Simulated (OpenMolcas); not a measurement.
# Excited-state calculation, with input and output: COS (part 1 of 2)

- system: COS
- method: RASSCF/ANO-XS-VDZP, DKH2 (OpenMolcas 26.06)

The geometry comes from this level: PBE0-D4/def2-TZVP.

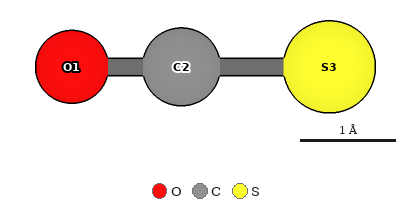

**Figure 1.** The structure as given in the input (ball-and-stick view, seen on its broad side; atoms are numbered from 1 in the order of the input).

## The input
```
* COS RASSCF
>>> EXPORT MOLCAS_PRINT=2
&GATEWAY
Coord
3
angstrom
O        0.921990       0.684410       0.582150
C        0.096740       0.071800       0.061080
S       -1.018720      -0.756210      -0.643230
Basis = ANO-XS-VDZP
Group = NoSym
&SEWARD
Relativistic = R02E00
&RASSCF
FileOrb = $CurrDir/step2.RasOrb
Spin = 1
Nactel = 4 3 3
Inactive = 13
Ras1 = 1
Ras2 = 2
Ras3 = 5
CIRoot = 5 5 1
OrbListing = Nothing
OrbAppear = Compact
```

Machine: 1 thread of Arm Neoverse V1, 112 GiB of memory available, shared host.

Run as:
```bash
export MOLCAS_MEM=1860
pymolcas step6.inp > step6.log
```

## What the program printed
```
--- Start Module: gateway ---

                                              &GATEWAY

                       available to each process: 1.9 GB of memory, 1 thread

++    Symmetry information:
      ---------------------

                    Character Table for C1

                             E
                    a        1  x, y, xy, Rz, z, xz, Ry, yz, Rx, I
--

++    Basis set information:
      ----------------------

      Basis set label: O.ANO-XS...3S2P1D.

      Electronic valence basis set:
      ------------------
      Associated Effective Charge   8.000000 au
      Associated Actual Charge      8.000000 au
      Nuclear Model: Finite nucleus - Gaussian distribution
        Gaussian exponent, Xi/bohr**(-2):  5.86314E+08

      Shell  nPrim  nBasis  Cartesian Spherical Contaminant
         s       8       3        X
         p       4       2        X
         d       1       1                 X

      Basis set label: C.ANO-XS...3S2P1D.

      Electronic valence basis set:
      ------------------
      Associated Effective Charge   6.000000 au
      Associated Actual Charge      6.000000 au
      Nuclear Model: Finite nucleus - Gaussian distribution
        Gaussian exponent, Xi/bohr**(-2):  6.80775E+08

      Shell  nPrim  nBasis  Cartesian Spherical Contaminant
         s       8       3        X
         p       4       2        X
         d       1       1                 X

      Basis set label: S.ANO-XS...4S3P1D.

      Electronic valence basis set:
      ------------------
      Associated Effective Charge  16.000000 au
      Associated Actual Charge     16.000000 au
      Nuclear Model: Finite nucleus - Gaussian distribution
        Gaussian exponent, Xi/bohr**(-2):  4.04080E+08

      Shell  nPrim  nBasis  Cartesian Spherical Contaminant
         s      11       4        X
         p       7       3        X
         d       1       1                 X
--

++    Molecular structure info:
      -------------------------

                    ************************************************
                    **** Cartesian Coordinates / bohr, angstrom ****
                    ************************************************

     Center  Label                x              y              z                     x              y              z
        1      O1               1.742309       1.293347       1.100104              0.921990       0.684410       0.582150
        2      C2               0.182812       0.135682       0.115424              0.096740       0.071800       0.061080
        3      S3              -1.925102      -1.429030      -1.215529             -1.018720      -0.756210      -0.643230

                    ***************************************
                    *    InterNuclear Distances / bohr    *
                    ***************************************

               1 O1            2 C2            3 S3
    1 O1       0.000000
    2 C2       2.177570        0.000000
    3 S3       5.120878        2.943308        0.000000

                    *******************************************
                    *    InterNuclear Distances / angstrom    *
                    *******************************************

               1 O1            2 C2            3 S3
    1 O1       0.000000
    2 C2       1.152320        0.000000
    3 S3       2.709852        1.557531        0.000000

                    **************************************
                    *    Valence Bond Angles / degree    *
                    **************************************
                          Atom centers                 Phi
                      1 O1       2 C2       3 S3       180.00
--

            Nuclear Potential Energy             79.65499587 au

--- Stop Module: gateway /rc=_RC_ALL_IS_WELL_ ---

--- Start Module: seward ---

                                              &SEWARD

                       available to each process: 1.9 GB of memory, 1 thread

               SEWARD will generate:
                  Multipole Moment integrals up to order  2
                  Kinetic Energy integrals
                  Nuclear Attraction integrals (finite nuclei - Gaussian type)
                  One-Electron Hamiltonian integrals
                  Velocity integrals
                  Relativistic Douglas-Kroll-Hess integrals:
                    - Parametrization         : EXP
                    - DKH order of Hamiltonian: 2
                    - DKH order of Properties : 0
                         - multipole moment operators
                         - electric potential operators
                         - contact operators
                  Orbital angular momentum around ( -0.5251  -0.3898  -0.3315 )
                  Velocity quadrupole around ( -0.5251  -0.3898  -0.3315 )
                  Two-Electron Repulsion integrals

                   Integrals are discarded if absolute value <: 1.00E-14
                   Integral cutoff threshold is set to       <: 1.00E-16

            Nuclear Potential Energy             79.65499587 au

      Basis set specifications :
      Symmetry species         a
      Basis functions           46

--- Stop Module: seward /rc=_RC_ALL_IS_WELL_ ---

--- Start Module: rasscf ---

                                              &RASSCF

                       available to each process: 1.9 GB of memory, 1 thread

 ******************** WARNING *********************
 ###############################################################################
 ###    WARNING: Too many holes in Ras1.                                     ###
 ###############################################################################
 You allow too many holes in Ras1 NHOLE1=     3
 Cannot be more than 2*Nr of Ras1 orbitals=     2
 NHOLE1 has been reset to      2
 **************************************************

      Header of the ONEINT file:
      --------------------------

      OrdInt status: non-squared

      Cartesian coordinates in angstrom:
      -----------------------------------------------------
      No.  Label        X            Y            Z
      -----------------------------------------------------
       1   O1         0.92199000   0.68441000   0.58215000
       2   C2         0.09674000   0.07180000   0.06108000
       3   S3        -1.01872000  -0.75621000  -0.64323000
      -----------------------------------------------------
      Nuclear repulsion energy =   79.65499587

++    Wave function specifications:
      -----------------------------

      Number of closed shell electrons          26
      Number of electrons in active shells       4
      Max number of holes in RAS1 space          2
      Max nr of electrons in RAS3 space          3
      Number of inactive orbitals               13
      Number of active orbitals                  8
      Number of secondary orbitals              25
      Spin quantum number                      0.0
      State symmetry                             1
--

++    Orbital specifications:
      -----------------------

      Symmetry species                           1
                                                 a
      Frozen orbitals                            0
      Inactive orbitals                         13
      Active orbitals                            8
      RAS1 orbitals                              1
      RAS2 orbitals                              2
      RAS3 orbitals                              5
      Secondary orbitals                        25
      Deleted orbitals                           0
      Number of basis functions                 46
--

++    CI expansion specifications:
      ----------------------------

      Number of CSFs                           286
      Number of spin combinations              351
      Number of determinants                   684
      Number of root(s) required                 5
      Root chosen for geometry opt.              5
      CI roots used                              1     2     3     4     5
      weights                                0.200 0.200 0.200 0.200 0.200
      highest root included in the CI            5
      max. size of the explicit Hamiltonian    200
--

++    Optimization specifications:
      ----------------------------

      RASSCF algorithm: Conventional
      Maximum number of macro iterations       200
      Maximum number of SX iterations          100
      Threshold for RASSCF energy            1.000E-08
      Threshold for max MO rotation          1.000E-01
      Threshold for max BLB element          1.000E-04
      Level shift parameter                  5.000E-01
      Make Quasi-Newton update
--

      The MO-coefficients are taken from the file:
      step2.RasOrb
      Title: RASSCF average (pseudo-natural) orbitals

      Total molecular charge    0.00

      ************************************************************************************************************************
      *                                            Wave function control section                                             *
      ************************************************************************************************************************

                                         RASSCF iterations: Energy and convergence statistics
                                         ----------------------------------------------------

          iter iter root      energy       change     param      element    value   shift minimum  type update hh:mm:ss
 Nr of preliminary CI iterations:   3
        1   1    9    0  -511.22294371    0.00E+00  -5.63E-01*  13  16 1 -1.23E-02*  0.50   0.00    SX    NO    0:00:00
        2   3    8    0  -511.22763226   -4.69E-03*  2.67E-01*  13  16 1 -4.88E-03*  0.50   0.00    SX    NO    0:00:00
        3   3    8    0  -511.22942460   -1.79E-03*  3.39E-01*  13  16 1 -3.87E-03*  0.50   0.00    SX    NO    0:00:00
        4   4    8    0  -511.23163162   -2.21E-03* -2.60E-01*  20  27 1 -2.05E-03*  0.50   0.00    SX    NO    0:00:00
        5   3    8    0  -511.23348598   -1.85E-03* -2.79E-01*  20  27 1 -1.78E-03*  0.50   2.24    QN   YES    0:00:00
        6   3    7    0  -511.23474706   -1.26E-03*  8.20E-02   14  24 1 -1.83E-03*  0.50   1.29    QN   YES    0:00:00
        7   3    7    0  -511.23488256   -1.36E-04*  6.72E-02   14  24 1 -1.48E-03*  0.50   1.38    QN   YES    0:00:00
        8   3    6    0  -511.23493652   -5.40E-05*  1.27E-01*  14  24 1 -8.94E-04*  0.50   2.50    QN   YES    0:00:00
        9   4    6    0  -511.23500876   -7.22E-05*  8.95E-02   11  25 1 -2.48E-04*  0.49   1.87    LS   YES    0:00:00
       10   4    6    0  -511.23502883   -2.01E-05*  4.90E-02   14  24 1  9.00E-04*  0.49   1.25    QN   YES    0:00:00
       11   4    6    0  -511.23505712   -2.83E-05*  1.07E-01*  14  24 1  9.30E-04*  0.49   2.50    QN   YES    0:00:00
       12   5    7    0  -511.23512368   -6.66E-05*  3.35E-01*  18  27 1 -6.50E-04*  0.49   2.50    QN   YES    0:00:00
       13   6    9    0  -511.23534340   -2.20E-04*  2.45E-01*  18  27 1 -1.38E-03*  0.49   1.54    QN   YES    0:00:00
       14   5    8    0  -511.23539953   -5.61E-05*  1.30E-01*   9  20 1 -2.37E-03*  0.49   0.78    QN   YES    0:00:00
       15   5    9    0  -511.23540547   -5.94E-06* -9.65E-02   11  25 1  1.85E-03*  0.49   0.57    SX   YES    0:00:00
       16   7    8    0  -511.23649674   -1.09E-03*  2.69E-01*  18  26 1  1.93E-03*  0.50   2.50    QN   YES    0:00:00
       17   6    9    0  -511.23798098   -1.48E-03*  1.30E-01*   9  26 1 -2.49E-03*  0.50   1.22    QN   YES    0:00:00
       18   5    8    0  -511.23669162    1.29E-03*  9.22E-02   18  26 1  2.62E-03*  0.50  -0.50    LS   YES    0:00:00
       19   4    9    0  -511.23759576   -9.04E-04*  9.30E-02    9  26 1 -2.39E-03*  0.50   2.50    LS   YES    0:00:00
       20   5    9    0  -511.23853427   -9.39E-04*  2.58E-01*   9  26 1 -2.13E-03*  0.50   2.50    QN   YES    0:00:00
       21   6   10    0  -511.24066914   -2.13E-03*  1.42E-01*  14  24 1 -1.79E-03*  0.50   1.45    QN   YES    0:00:00
       22   6   10    0  -511.24122301   -5.54E-04*  8.36E-02   14  24 1 -2.57E-03*  0.50   1.29    QN   YES    0:00:00
       23   6   10    0  -511.24142248   -1.99E-04*  1.07E-01*   9  21 1  1.06E-03*  0.49   1.19    QN   YES    0:00:00
       24   6   10    0  -511.24166023   -2.38E-04* -6.22E-02    9  26 1  1.10E-03*  0.49   1.58    QN   YES    0:00:00
       25   6   10    0  -511.24185365   -1.93E-04* -7.26E-02    9  26 1  1.18E-03*  0.49   1.75    QN   YES    0:00:00
       26   7   10    0  -511.24200988   -1.56E-04* -8.67E-02   14  24 1  1.10E-03*  0.49   1.72    QN   YES    0:00:00
       27   7    9    0  -511.24215550   -1.46E-04* -8.02E-02    9  14 1  7.85E-04*  0.49   1.64    QN   YES    0:00:00
       28   7    9    0  -511.24228260   -1.27E-04*  5.05E-02    9  14 1  1.01E-03*  0.49   1.60    QN   YES    0:00:00
       29   7    9    0  -511.24237536   -9.28E-05*  2.97E-02    9  14 1  8.41E-04*  0.49   1.64    QN   YES    0:00:00
       30   7    8    0  -511.24242373   -4.84E-05*  1.38E-02   14  24 1 -6.26E-04*  0.49   1.53    QN   YES    0:00:00
       31   7    8    0  -511.24244226   -1.85E-05* -1.24E-02   12  17 1 -3.25E-04*  0.49   1.52    QN   YES    0:00:00
       32   7    8    0  -511.24244983   -7.56E-06*  9.31E-03   12  17 1 -2.53E-04*  0.49   1.45    QN   YES    0:00:00
       33   7    7    0  -511.24245284   -3.01E-06* -6.02E-03   13  16 1  2.50E-04*  0.49   1.41    QN   YES    0:00:00
       34   7    7    0  -511.24245433   -1.50E-06*  5.05E-03   13  16 1  2.58E-04*  0.49   1.33    QN   YES    0:00:00
       35   7    7    0  -511.24245526   -9.24E-07*  4.29E-03   13  16 1  2.39E-04*  0.49   1.36    QN   YES    0:00:00
       36   7    7    0  -511.24245593   -6.78E-07*  2.85E-03   13  16 1  2.21E-04*  0.49   1.31    QN   YES    0:00:00
       37   7    7    0  -511.24245655   -6.13E-07*  2.40E-03   12  17 1 -2.15E-04*  0.50   1.27    QN   YES    0:00:00
       38   7    7    0  -511.24245730   -7.52E-07*  1.88E-03   12  17 1 -1.98E-04*  0.50   1.16    QN   YES    0:00:00
       39   7    7    0  -511.24245803   -7.30E-07* -3.25E-03   12  16 1 -1.53E-04*  0.50   1.24    QN   YES    0:00:00
       40   7    7    0  -511.24245904   -1.01E-06*  2.61E-03   12  16 1 -2.50E-04*  0.50   0.97    QN   YES    0:00:00
       41   7    7    0  -511.24245934   -2.96E-07* -4.22E-03   12  38 1  2.93E-04*  0.50   1.34    QN   YES    0:00:00
       42   7    7    0  -511.24245990   -5.68E-07*  2.17E-03   15  23 1  8.30E-05   0.50   0.85    QN   YES    0:00:00
       43   7    7    0  -511.24246033   -4.25E-07*  2.54E-03    7  24 1  2.49E-04*  0.50   1.67    QN   YES    0:00:00
       44   7    7    0  -511.24246081   -4.77E-07* -1.14E-03   13  17 1 -1.52E-04*  0.50   0.83    QN   YES    0:00:00
       45   6    6    0  -511.24246098   -1.73E-07* -2.22E-03   12  38 1  2.42E-04*  0.50   1.30    QN   YES    0:00:00
       46   7    6    0  -511.24246123   -2.53E-07*  1.18E-03    7  14 1  8.69E-05   0.50   0.94    QN   YES    0:00:00
       47   6    6    0  -511.24246142   -1.92E-07*  2.32E-03    7  24 1  1.01E-04*  0.51   1.34    QN   YES    0:00:00
       48   7    6    0  -511.24246170   -2.72E-07* -3.54E-04   12  17 1  6.28E-05   0.51   0.95    QN   YES    0:00:00
       49   6    6    0  -511.24246173   -3.01E-08* -2.96E-03   12  38 1  1.72E-04*  0.51   1.62    QN   YES    0:00:00
       50   7    7    0  -511.24246070    1.02E-06* -1.72E-03   13  16 1  3.44E-04*  0.51   0.16    LS   YES    0:00:00
       51   6    7    0  -511.24246166   -9.62E-07* -7.83E-04   13  16 1  1.33E-04*  0.51   1.46    LS   YES    0:00:00
       52   3    6    0  -511.24246176   -9.85E-08* -3.94E-04   12  38 1  1.12E-04*  0.51   0.96    QN   YES    0:00:00
       53   5    6    0  -511.24246180   -3.69E-08* -1.00E-02   12  38 1  9.82E-05   0.51   1.52    QN   YES    0:00:00
       54   7    7    0  -511.24246097    8.35E-07* -3.62E-03   12  38 1 -4.07E-04*  0.51   0.48    LS   YES    0:00:00
       55   7    7    0  -511.24246175   -7.86E-07* -5.32E-03    6  24 1 -3.07E-04*  0.51   2.50    LS   YES    0:00:00
       56   7    6    0  -511.24246189   -1.41E-07*  3.81E-03   12  38 1  3.36E-04*  0.51   0.70    QN   YES    0:00:00
       57   7    6    0  -511.24246199   -9.34E-08*  1.73E-03   13  38 1 -2.07E-04*  0.51   0.54    LS   YES    0:00:00
       58   7    6    0  -511.24246202   -2.96E-08*  9.08E-04   12  38 1  1.66E-04*  0.51   0.47    LS   YES    0:00:00
       59   6    6    0  -511.24246202    5.41E-10  -6.21E-04   12  17 1 -6.08E-05   0.51   0.44    QN   YES    0:00:00
      Convergence after 59 iterations
       60   6    6    0  -511.24246206   -4.28E-08* -6.21E-04   13  23 1  6.43E-05   0.51   0.44    QN   YES    0:00:01

      ************************************************************************************************************************
                                                      Wave function printout:
                       occupation of active orbitals, and spin coupling of open shells (u,d: Spin up or down)
      ************************************************************************************************************************

      Note: transformation to natural orbitals
      has been made, which may change the order of the CSFs.

      printout of CI-coefficients larger than  0.05 for root  1
      energy=    -511.459818
      conf/sym  11111111     Coeff  Weight
             1  22000000  -0.93685 0.87769
             2  2ud00000  -0.16536 0.02734
             4  20200000   0.08650 0.00748
             8  u20d0000   0.23849 0.05688
            10  udud0000  -0.07318 0.00535
            12  uudd0000  -0.08256 0.00682
            17  02020000   0.06998 0.00490
           193  uu000dd0   0.05221 0.00273
```

Time and hardware: the OpenMolcas run behind this (3 atoms in its input) took 27 s of wall time on one thread of Arm Neoverse V1. The machine was shared, so the time is rough.
